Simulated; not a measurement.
# Dielectric response of NaCl (001) films

How well do thin rocksalt NaCl (001) films screen a perpendicular field?

Program: an electronic-structure code. Level of theory: plane-wave DFT, PBEsol, built-in PAW, in the first sound run; inputs show where later runs differ. Results are calculated unless marked as measured.

## Step 1: The structure

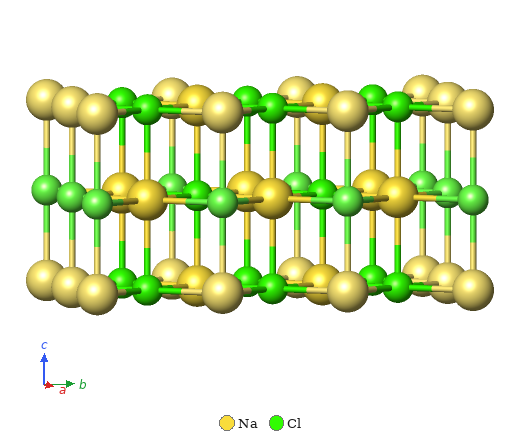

The cell as given, from the side, with the c axis up (sodium yellow, chlorine green). 1×2×1 cells are drawn. Some periodic images of atoms are drawn too.

The cell holds 6 atoms: 3 Na and 3 Cl. Its edges and angles: a = 3.988 Å, b = 3.988 Å, c = 23.640 Å, α = 90.0°, β = 90.0°, γ = 90.0°. It derives from NaCl (rocksalt NaCl). Vacuum lies along c.

## Step 2: Relaxing the film, 6 atoms, units 3

The structure is relaxed first, because levels and dipoles at a surface follow the positions of the outer atoms.

Input file input.yaml:

```yaml
crystal:
  lattice:
    - [3.98808225, 0.0, 0.0]
    - [0.0, 3.98808225, 0.0]
    - [0.0, 0.0, 23.64]
  atoms:
    - { symbol: Na, position: [0.5, 0.5, 0.3807106599] }
    - { symbol: Cl, position: [0.0, 0.0, 0.3807106599] }
    - { symbol: Na, position: [0.0, 0.0, 0.5] }
    - { symbol: Cl, position: [0.5, 0.5, 0.5] }
    - { symbol: Na, position: [0.5, 0.5, 0.6192893401] }
    - { symbol: Cl, position: [0.0, 0.0, 0.6192893401] }
kpoints:
  mp_grid: { grid: [8, 8, 1] }
hamiltonian:
  xc: pbesol
scf:
  occupations: { method: fixed }
  convergence: { dr2_threshold: 1.0e-09 }
efield:
  axis: 3
  dipole_correction: true
  ramp_position: 0.97
  ramp_width: 0.06
relax:
  f_tol: 0.003
  max_steps: 100
output:
  write_potential: true
  write_density: true
  volumetric_format: npy
```

Started as:

```sh
$ dft run input.yaml --threads 4 --pin off --max-ram 12288MiB --backend cpu --events-out ev --progress --plain --runs-dir out
```

Numbers of over 12 decimals in the logs are rounded to 6 here.

Output:

```text
Engine: dft, aarch64-unknown-linux-gnu
Pseudopotentials: kind: paw
Pseudopotential: Na, paw, valence charge 9, recommended cutoff 420 eV (normal), Na.paw
Pseudopotential: Cl, paw, valence charge 7, recommended cutoff 420 eV (normal), Cl.paw
Functional definition: PBEsol
  exchange = pbesol_x
  correlation = pbesol_c
Crystal: 6 atoms, lattice volume = 375.989 Å³
Basis set: ecut = 420 eV, 7399 PW (Γ), exchange–correlation on 54×54×320 points (8 copies of the dense FFT grid, shifted against one another)
Bands: 30, of which v1, the nominal top of the filled ones, is band 24 counted from 1 (23 counted from 0)
Symmetry: 8 space group operations
k-points: 15 of 64
Non-local potential: Na, projectors of the file, l = 0: 3, l = 1: 2, l = 2: 1
Non-local potential: Cl, projectors of the file, l = 0: 2, l = 1: 2, l = 2: 2
PAW form: soft (Blöchl's): semilocal exchange-correlation on the pseudo side does not see the compensation charge
PAW frozen core: Na, regenerated for the run's functional, and the local potential with it (the file was generated under x = pbe(κ = 0.804, μ = 0.219515), c = pbe(β = 0.066725))
PAW frozen core: Cl, regenerated for the run's functional, and the local potential with it (the file was generated under x = pbe(κ = 0.804, μ = 0.219515), c = pbe(β = 0.066725))
PAW one-centre angular grid: Na, 110 points (default); XC on 64 Gauss nodes
PAW one-centre angular grid: Cl, 110 points (default); XC on 64 Gauss nodes
Initial density: superposition of atomic densities (neutral atoms: chi_scale 0, normalization atom), corrected by the library's trained network
Initial wavefunctions: pseudopotential atomic-orbital guess
Functional: x = pbesol(κ = 0.804, μ = 0.123457), c = pbesol(β = 0.046)
SCF iter   1: F=—  HF=-7620.503669 eV  |F-HF|=—  |Δ(HF+E_count)|=         —  Δρ=2.08e-3  dr2=2.25e-2  ethr=1.77e-3  p=0.000 e·Å  D=2.35e-16 V/Å  ΔV_dip=-0.00 eV  dr2_dipole=3.54e-10  V_vac-E_F(+/−)=6.53/6.53 eV  ⟨swp⟩=5.5  Hψ=1833  notcnv=0  defer=53
efield: sawtooth ramp at fractional position 0.9700 (set: `efield.ramp_position`, or a place that a band, a saddle search or an elastic batch's reference lends), width 0.0600; the density the first Hamiltonian is built on has a dipole p = 0.000 e·Å; the dipole correction subtracts the counter field D = 2.35e-16 V/Å, which shifts the + side's vacuum level by -0.00 eV against the − side's; the planar-averaged density in the ramp window peaks in size at 9.5e-6 e/Å³
preconditioner: auto → Resta (q_TF=auto, 1.936 Å⁻¹)  ε∞=1.7  [insulator: Δε(μ)=4.831 eV  Ē_g=11.014 eV  n_scr=50 (ndim 8)  ℏωp=9.4 eV  f_vac=0.620  ε∞_Penn≈1.7  vacuum switching on, ρ_ref=8.8e-3 e/Å³]
SCF iter   2: F=—  HF=-7620.496412 eV  |F-HF|=—  |Δ(HF+E_count)|=   7.26e-3  Δρ=5.97e-4  dr2=1.52e-3  ethr=4.68e-5  p=-0.000 e·Å  D=-5.55e-6 V/Å  ΔV_dip=0.00 eV  dr2_dipole=1.14e-10  V_vac-E_F(+/−)=6.49/6.49 eV  ⟨swp⟩=2.2  Hψ=767  notcnv=0  defer=60
density mixer auto → msr1: gapped (density of states about μ 0.00 of a free-electron gas's, 50 screened modes)
SCF iter   3: F=—  HF=-7620.496577 eV  |F-HF|=—  |Δ(HF+E_count)|=   1.64e-4  Δρ=2.09e-4  dr2=1.72e-4  ethr=3.16e-6  p=-0.000 e·Å  D=-9.88e-7 V/Å  ΔV_dip=0.00 eV  dr2_dipole=3.56e-12  V_vac-E_F(+/−)=6.44/6.44 eV  ⟨swp⟩=3.6  Hψ=797  notcnv=0  defer=60
SCF iter   4: F=—  HF=-7620.496698 eV  |F-HF|=—  |Δ(HF+E_count)|=   1.22e-4  Δρ=4.76e-5  dr2=6.88e-6  ethr=3.59e-7  p=-0.000 e·Å  D=-2.63e-7 V/Å  ΔV_dip=0.00 eV  dr2_dipole=5.03e-13  V_vac-E_F(+/−)=6.41/6.41 eV  ⟨swp⟩=2.9  Hψ=617  notcnv=0  defer=60
SCF iter   5: F=—  HF=-7620.496701 eV  |F-HF|=—  |Δ(HF+E_count)|=   2.82e-6  Δρ=1.10e-5  dr2=3.45e-7  ethr=1.43e-8  p=-0.000 e·Å  D=-2.96e-8 V/Å  ΔV_dip=0.00 eV  dr2_dipole=1.10e-14  V_vac-E_F(+/−)=6.41/6.41 eV  ⟨swp⟩=2.0  Hψ=817  notcnv=0  defer=60
SCF iter   6: F=—  HF=-7620.496807 eV  |F-HF|=—  |Δ(HF+E_count)|=   1.06e-4  Δρ=2.97e-6  dr2=2.94e-8  ethr=7.18e-10  p=-0.000 e·Å  D=-2.22e-8 V/Å  ΔV_dip=0.00 eV  dr2_dipole=2.65e-14  V_vac-E_F(+/−)=6.41/6.41 eV  ⟨swp⟩=3.0  Hψ=818  notcnv=0  defer=55
SCF iter   7: F=—  HF=-7620.496807 eV  |F-HF|=—  |Δ(HF+E_count)|=   2.25e-8  Δρ=6.63e-7  dr2=2.04e-9  ethr=6.13e-11  p=0.000 e·Å  D=3.28e-8 V/Å  ΔV_dip=-0.00 eV  dr2_dipole=1.65e-14  V_vac-E_F(+/−)=6.41/6.41 eV  ⟨swp⟩=2.0  Hψ=762  notcnv=0  defer=55
SCF iter   8: F=-7620.496807 eV  HF=-7620.496807 eV  |F-HF|=1.76e-9  |Δ(HF+E_count)|=   1.02e-8  Δρ=1.25e-7  dr2=4.39e-11  ethr=2.08e-12  p=-0.000 e·Å  D=-2.53e-8 V/Å  ΔV_dip=0.00 eV  dr2_dipole=3.89e-15  V_vac-E_F(+/−)=6.41/6.41 eV  ⟨swp⟩=7.3  Hψ=2260  notcnv=0
SCF 1 converged in 8 iterations: F = -7620.496807 eV  dr2 = 4.39e-11
  greatest PAW one-centre occupation: 0.999 electrons in one spin orbital (limit 2), on the Na atom at site 4 (counted from 0), in its partial waves of l = 0
relax step   1: F+E_penalty+E_count = -7620.49680692 eV  Δ(F+E_penalty+E_count) = +0.000e0 eV  max|allowed force component| = 1.771e-1 eV/Å  Δτ_max = 0.0000 Å  (8 SCF iters, accepted)
Initial density: handed on by an earlier stage of this run
Initial wavefunctions: those handed on with the density
iter 1 solved again at ethr=3.00e-5 eV; its pass at ethr=3.10e-3 eV (dr2=1.44e-2 eV) is discarded
SCF iter   1: F=—  HF=-7620.513716 eV  |F-HF|=—  |Δ(HF+E_count)|=         —  Δρ=5.35e-4  dr2=1.40e-2  ethr=3.00e-5  p=-0.000 e·Å  D=-2.53e-8 V/Å  ΔV_dip=0.00 eV  dr2_dipole=1.31e-14  V_vac-E_F(+/−)=6.44/6.44 eV  ⟨swp⟩=2.4  Hψ=1710  notcnv=0  defer=57
efield: sawtooth ramp at fractional position 0.9700 (set: `efield.ramp_position`, or a place that a band, a saddle search or an elastic batch's reference lends), width 0.0600; the density the first Hamiltonian is built on has a dipole p = -0.000 e·Å; the dipole correction subtracts the counter field D = -2.53e-8 V/Å, which shifts the + side's vacuum level by +0.00 eV against the − side's; the planar-averaged density in the ramp window peaks in size at 3.7e-6 e/Å³
preconditioner: auto → Resta (q_TF=auto, 1.936 Å⁻¹)  ε∞=1.7  [insulator: Δε(μ)=4.995 eV  Ē_g=11.221 eV  n_scr=50 (ndim 8)  ℏωp=9.4 eV  f_vac=0.623  ε∞_Penn≈1.7  vacuum switching on, ρ_ref=9.1e-3 e/Å³]
SCF iter   2: F=—  HF=-7620.511198 eV  |F-HF|=—  |Δ(HF+E_count)|=   2.52e-3  Δρ=3.99e-4  dr2=1.66e-3  ethr=2.93e-5  p=0.000 e·Å  D=8.97e-9 V/Å  ΔV_dip=-0.00 eV  dr2_dipole=3.13e-16  V_vac-E_F(+/−)=6.62/6.62 eV  ⟨swp⟩=3.3  Hψ=629  notcnv=0  defer=60  κ⁻¹=1.0e0(r=1)
density mixer auto → broyden: gapped, where msr1 would fit the directions that read negative (density of states about μ 0.00 of a free-electron gas's, 50 screened modes)
[...]
preconditioner: auto → Resta (q_TF=auto, 1.936 Å⁻¹)  ε∞=1.7  [insulator: Δε(μ)=5.005 eV  Ē_g=11.274 eV  n_scr=50 (ndim 8)  ℏωp=9.4 eV  f_vac=0.622  ε∞_Penn≈1.7  vacuum switching on, ρ_ref=9.2e-3 e/Å³]
SCF iter   2: F=—  HF=-7620.512327 eV  |F-HF|=—  |Δ(HF+E_count)|=   4.83e-4  Δρ=1.37e-4  dr2=7.26e-5  ethr=3.51e-6  p=-0.000 e·Å  D=-1.65e-8 V/Å  ΔV_dip=0.00 eV  dr2_dipole=6.00e-15  V_vac-E_F(+/−)=6.70/6.70 eV  ⟨swp⟩=2.6  Hψ=724  notcnv=0  defer=60  κ⁻¹=1.0e0(r=1)
density mixer auto → broyden: gapped, where msr1 would fit the directions that read negative (density of states about μ 0.00 of a free-electron gas's, 50 screened modes)
SCF iter   3: F=—  HF=-7620.512309 eV  |F-HF|=—  |Δ(HF+E_count)|=   1.78e-5  Δρ=5.09e-5  dr2=1.10e-5  ethr=1.51e-7  p=0.000 e·Å  D=8.69e-9 V/Å  ΔV_dip=-0.00 eV  dr2_dipole=1.34e-14  V_vac-E_F(+/−)=6.70/6.70 eV  ⟨swp⟩=2.0  Hψ=486  notcnv=0  defer=56  κ⁻¹=1.7e-2(r=2)
SCF iter   4: F=—  HF=-7620.512315 eV  |F-HF|=—  |Δ(HF+E_count)|=   5.91e-6  Δρ=9.68e-6  dr2=1.77e-7  ethr=2.29e-8  p=-0.000 e·Å  D=-4.35e-8 V/Å  ΔV_dip=0.00 eV  dr2_dipole=2.74e-14  V_vac-E_F(+/−)=6.69/6.69 eV  ⟨swp⟩=2.0  Hψ=594  notcnv=0  defer=49  κ⁻¹=1.3e-4(r=3)
SCF iter   5: F=—  HF=-7620.512414 eV  |F-HF|=—  |Δ(HF+E_count)|=   9.97e-5  Δρ=2.72e-6  dr2=1.99e-8  ethr=3.69e-10  p=0.000 e·Å  D=3.45e-8 V/Å  ΔV_dip=-0.00 eV  dr2_dipole=1.75e-14  V_vac-E_F(+/−)=6.69/6.69 eV  ⟨swp⟩=2.0  Hψ=563  notcnv=0  defer=38  κ⁻¹=2.0e-5(r=4)
SCF iter   6: F=-7620.512414 eV  HF=-7620.512414 eV  |F-HF|=4.42e-9  |Δ(HF+E_count)|=   9.07e-9  Δρ=3.62e-7  dr2=3.18e-10  ethr=2.08e-12  p=-0.000 e·Å  D=-1.25e-8 V/Å  ΔV_dip=0.00 eV  dr2_dipole=5.54e-15  V_vac-E_F(+/−)=6.69/6.69 eV  ⟨swp⟩=5.1  Hψ=2495  notcnv=0
SCF 3 converged in 6 iterations: F = -7620.512414 eV  dr2 = 3.18e-10
relax step   3: F+E_penalty+E_count = -7620.51241446 eV  Δ(F+E_penalty+E_count) = -9.558e-4 eV  max|allowed force component| = 5.843e-3 eV/Å  Δτ_max = 0.0203 Å  (6 SCF iters, accepted)
SCF iter   1: F=—  HF=-7620.512359 eV  |F-HF|=—  |Δ(HF+E_count)|=         —  Δρ=6.86e-5  dr2=7.12e-5  ethr=2.33e-6  p=-0.000 e·Å  D=-1.25e-8 V/Å  ΔV_dip=0.00 eV  dr2_dipole=2.91e-15  V_vac-E_F(+/−)=6.69/6.69 eV  ⟨swp⟩=3.1  Hψ=872  notcnv=0  defer=60
efield: sawtooth ramp at fractional position 0.9700 (set: `efield.ramp_position`, or a place that a band, a saddle search or an elastic batch's reference lends), width 0.0600; the density the first Hamiltonian is built on has a dipole p = -0.000 e·Å; the dipole correction subtracts the counter field D = -1.25e-8 V/Å, which shifts the + side's vacuum level by +0.00 eV against the − side's; the planar-averaged density in the ramp window peaks in size at 4.6e-6 e/Å³
preconditioner: auto → Resta (q_TF=auto, 1.936 Å⁻¹)  ε∞=1.7  [insulator: Δε(μ)=4.999 eV  Ē_g=11.248 eV  n_scr=50 (ndim 8)  ℏωp=9.4 eV  f_vac=0.623  ε∞_Penn≈1.7  vacuum switching on, ρ_ref=9.2e-3 e/Å³]
SCF iter   2: F=—  HF=-7620.512346 eV  |F-HF|=—  |Δ(HF+E_count)|=   1.31e-5  Δρ=3.16e-5  dr2=3.29e-6  ethr=1.48e-7  p=0.000 e·Å  D=4.49e-9 V/Å  ΔV_dip=-0.00 eV  dr2_dipole=1.96e-15  V_vac-E_F(+/−)=6.69/6.69 eV  ⟨swp⟩=2.0  Hψ=683  notcnv=0  defer=60  κ⁻¹=1.0e0(r=1)
density mixer auto → broyden: gapped, where msr1 would fit the directions that read negative (density of states about μ 0.00 of a free-electron gas's, 50 screened modes)
SCF iter   3: F=—  HF=-7620.512449 eV  |F-HF|=—  |Δ(HF+E_count)|=   1.02e-4  Δρ=1.29e-5  dr2=5.93e-7  ethr=6.86e-9  p=-0.000 e·Å  D=-1.03e-8 V/Å  ΔV_dip=0.00 eV  dr2_dipole=9.84e-16  V_vac-E_F(+/−)=6.69/6.69 eV  ⟨swp⟩=1.9  Hψ=469  notcnv=0  defer=31  κ⁻¹=1.6e-2(r=2)
SCF iter   4: F=—  HF=-7620.512449 eV  |F-HF|=—  |Δ(HF+E_count)|=   1.17e-7  Δρ=2.04e-6  dr2=1.29e-8  ethr=1.24e-9  p=-0.000 e·Å  D=-2.75e-8 V/Å  ΔV_dip=0.00 eV  dr2_dipole=6.24e-15  V_vac-E_F(+/−)=6.69/6.69 eV  ⟨swp⟩=2.0  Hψ=586  notcnv=0  defer=46  κ⁻¹=2.2e-4(r=3)
SCF iter   5: F=—  HF=-7620.512449 eV  |F-HF|=—  |Δ(HF+E_count)|=   1.97e-8  Δρ=5.55e-7  dr2=1.02e-9  ethr=2.08e-12  p=0.000 e·Å  D=1.21e-8 V/Å  ΔV_dip=-0.00 eV  dr2_dipole=5.23e-19  V_vac-E_F(+/−)=6.69/6.69 eV  ⟨swp⟩=7.3  Hψ=2432  notcnv=0  κ⁻¹=2.5e-5(r=4)
SCF iter   6: F=-7620.512449 eV  HF=-7620.512449 eV  |F-HF|=7.49e-10  |Δ(HF+E_count)|=   4.62e-9  Δρ=9.93e-8  dr2=2.81e-11  ethr=2.08e-12  p=0.000 e·Å  D=1.51e-8 V/Å  ΔV_dip=-0.00 eV  dr2_dipole=3.89e-17  V_vac-E_F(+/−)=6.69/6.69 eV  ⟨swp⟩=6.1  Hψ=2072  notcnv=0
SCF 4 converged in 6 iterations: F = -7620.512449 eV  dr2 = 2.81e-11
relax step   4: F+E_penalty+E_count = -7620.51244884 eV  Δ(F+E_penalty+E_count) = -3.438e-5 eV  max|allowed force component| = 1.254e-3 eV/Å  Δτ_max = 0.0046 Å  (6 SCF iters, accepted)
NSCF: frozen V_eff on 15 k-points
the band table was solved once a step of the walk had ended and its energy, with any forces and stress, was formed, with the checks that follow a solve (2932 applications of the Hamiltonian). They found nothing against the state; the energy, forces and stress were not computed again (output.eigenvalues in the input reference)
SCF converged after 6 iterations
Stability not checked: this state was not tested for a lower state beside it, because the mixer in use, unlike msr1, does not test its closes by its own steps (another_mixer; see scf.mixing.algorithm and scf.lower_state_search)
Free energy (F): -7620.512449 eV
Harris-Foulkes:  -7620.512449 eV  (|F-HF|=7.49e-10)
Internal energy: -7620.512449 eV  (E = F + TS)
E sigma→0 (E₀):  -7620.512449 eV
Fermi energy:    -3.913169 eV
Dipole field:    D = 0.000000 V/Å  (p = 0.000000 e·Å, saw-weighted, corrected)
Work function:   Φ+ = 6.6886 eV   Φ− = 6.6886 eV
Levels:          The Fermi level and band energies are counted from a zero that moves with the ramp; work functions are not
--- Per-component energies (eV) ---
  E_band       = -939.942757
  E_kinetic    = 846.456499
  E_local      = -27278.190608  (includes V_loc(G=0)·N_el)
  E_nonlocal   = 434.245657
  E_hartree    = 12840.562587
  E_xc         = -434.203379
  E_vxc        = -514.454331  (∫ρ·V_xc dr)
  E_paw        = -2685.965239  (= ΣΔE_a)
  E_vpaw       = -109.125435  (= ΣTr[D̂ρ^β])
  E_aug_tail   = 0.000228  (compensation charges beyond the density's cutoff)
  E_efield     = 0.000000  (sawtooth field / dipole correction)
  E_vefield    = -0.000000  (∫n·V_field dr)
  E_ewald      = 8656.182429
  E_core_change = 0.399378  (= ΣΔE_core)
  E_smearing   = -0.000000  (= −TS)
  E_closure    = 0.000000  (closes the sum)
  Σ components = -7620.512449   (vs F -7620.512449, Δ=0.00e0)
--- Forces (eV/Å), atoms counted from 1 ---
  atom   1  Na    -0.00000000     0.00000000     0.00125338
  atom   2  Cl    -0.00000000     0.00000000    -0.00064066
  atom   3  Na     0.00000000     0.00000000    -0.00000009
  atom   4  Cl    -0.00000000     0.00000000     0.00000019
  atom   5  Na     0.00000000     0.00000000    -0.00125356
  atom   6  Cl     0.00000000     0.00000000     0.00064071
  max |Σ_I F_I| component: 1.61e-8 eV/Å
--- Band table (eV; the first three rows and the last of 15) ---
  k-point 0: bands = [... 20 lower, -4.0501, -4.0501, -3.9132, -3.9132, 1.0833, 1.6604, 2.6076, 3.1285, ... 2 higher]
  k-point 1: bands = [... 20 lower, -4.1016, -4.0422, -3.9885, -3.9205, 1.3790, 1.8426, 2.7531, 3.2733, ... 2 higher]
  k-point 2: bands = [... 20 lower, -4.1887, -4.0367, -4.0230, -3.9431, 2.0819, 2.2877, 3.1012, 3.6114, ... 2 higher]
  k-point 14: bands = [... 20 lower, -4.6279, -4.6279, -4.2313, -4.1434, 3.4548, 3.9003, 4.0708, 4.3750, ... 2 higher]
--- Relaxed structure (4 steps of the walk, 4 accepted, 0 SCFs on fresh bases) ---
  F+E_penalty+E_count = -7620.51244884 eV   max|allowed force component| = 1.254e-3 eV/Å
  atoms:
    - { symbol: Na, position: [0.5, 0.5, 0.384176] }
    - { symbol: Cl, position: [0, 0.0, 0.380486] }
    - { symbol: Na, position: [0, 0.0, 0.500000] }
    - { symbol: Cl, position: [0.5, 0.5, 0.500000] }
    - { symbol: Na, position: [0.5, 0.5, 0.615824] }
    - { symbol: Cl, position: [0, 0.0, 0.619514] }
```

Run time: 15 s. Hardware: 4 threads of Arm Neoverse V1, shared host; peak memory 0.64 GiB; 55 s of CPU time.

The steps of the relaxation:

| step | energy less that of the first step (eV) | largest force component (eV/Å) |
| --- | --- | --- |
| 1 | 0.0000 | 0.1771 |
| 2 | -0.0147 | 0.0428 |
| 3 | -0.0156 | 0.0058 |
| 4 | -0.0156 | 0.0013 |

The run keeps the 8 symmetry operations that it works with, so distortions that break them were not tested.

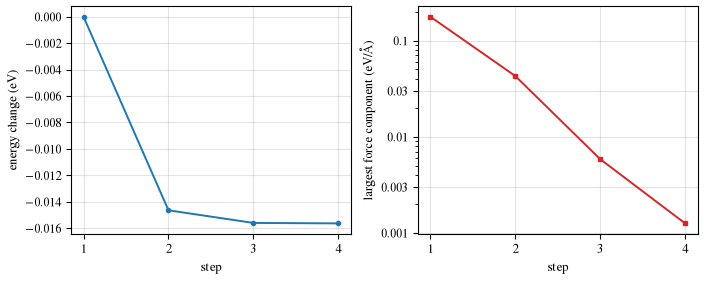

Energy and largest force along the relaxation.

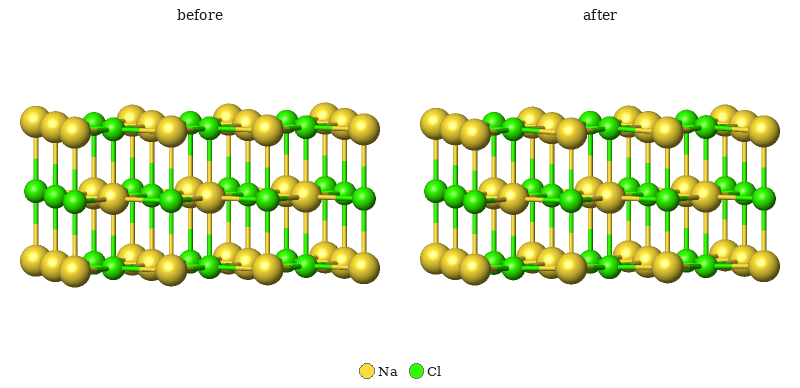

The structure before and after the relaxation, drawn at the same scale.

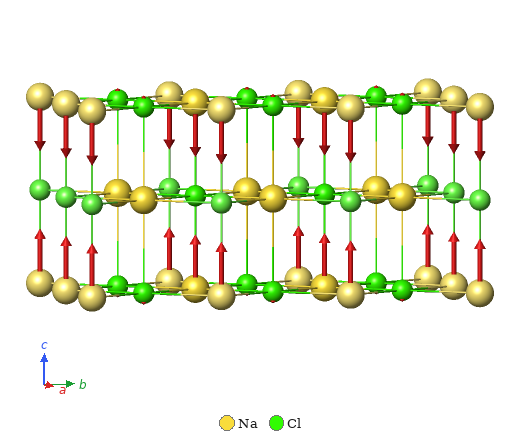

Displacements in the relaxation, exaggerated; the longest in the cell stands for 0.08 Å. 1×2×1 cells are drawn. Some periodic images of atoms are drawn too.

The atoms that moved most (Å):

| atom | dx | dy | dz | length |
| --- | --- | --- | --- | --- |
| Na1 | 0.000 | 0.000 | 0.082 | 0.082 |
| Na5 | 0.000 | 0.000 | -0.082 | 0.082 |
| Cl2 | 0.000 | 0.000 | -0.005 | 0.005 |
| Cl6 | 0.000 | 0.000 | 0.005 | 0.005 |

Final coordinates:

```xyz
6
Lattice="3.9881 0.0000 0.0000 0.0000 3.9881 0.0000 0.0000 0.0000 23.6400" Properties=species:S:1:pos:R:3
Na    1.9940    1.9940    9.0819
Cl    0.0000    0.0000    8.9947
Na    0.0000    0.0000   11.8200
Cl    1.9940    1.9940   11.8200
Na    1.9940    1.9940   14.5581
Cl    0.0000    0.0000   14.6453
```

This step gave:

* gap on the k-mesh: 4.996 eV
* dipole along the normal: 4.41e-8 e·Å
* ionisation energy, upper face: 6.689 eV
* electron affinity, upper face: 1.692 eV

Running mean over 2.82 Å of the planar mean; the ramp of the sawtooth is left out. The electron's electrostatic potential energy less the highest filled level by z:

| z (Å) | electron's electrostatic potential energy less the highest filled level (eV) |
| --- | --- |
| 3 | 6.69 |
| 4 | 6.69 |
| 5 | 6.69 |
| 6 | 6.66 |
| 7 | 6.06 |
| 8 | 2.20 |
| 9 | 1.05 |
| 10 | 0.946 |
| 11 | 0.949 |
| 12 | 0.991 |
| 13 | 0.876 |
| 14 | 1.00 |
| 15 | 1.15 |
| 16 | 3.74 |
| 17 | 6.49 |
| 18 | 6.68 |
| 19 | 6.69 |
| 20 | 6.69 |

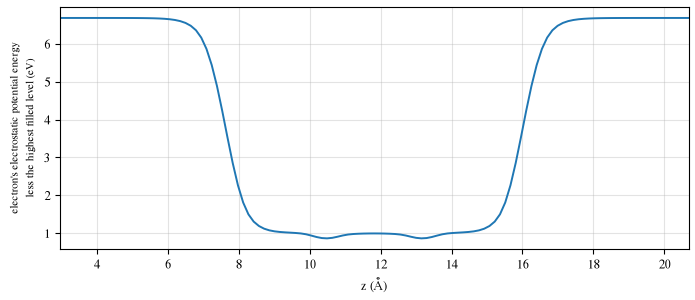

Electron's electrostatic potential energy less the highest filled level against z.

The relaxation took 4 steps and lowered the energy by 0.016 eV; the largest force on the free atoms ends at 0.0013 eV/Å.

The gap is 5.00 eV, with the valence edge 6.69 eV and the conduction edge 1.69 eV under the upper vacuum level.

[end of part 1 of 5]

[Logs are printed without paths, hosts, clocks, repeated set-up lines and the standing remarks that a program may print on its own settings, such as how far it seeks lower states.]

[Hosts, paths, dates, database ids (printed as entryN), source tags and the programs' standing remarks are cut or masked in the printed files.]

[Maps of the electrostatic potential energy from the program leave out the sawtooth potential of an applied field or a dipole correction, so their vacuum need not be flat; planar profiles and work functions include it.]
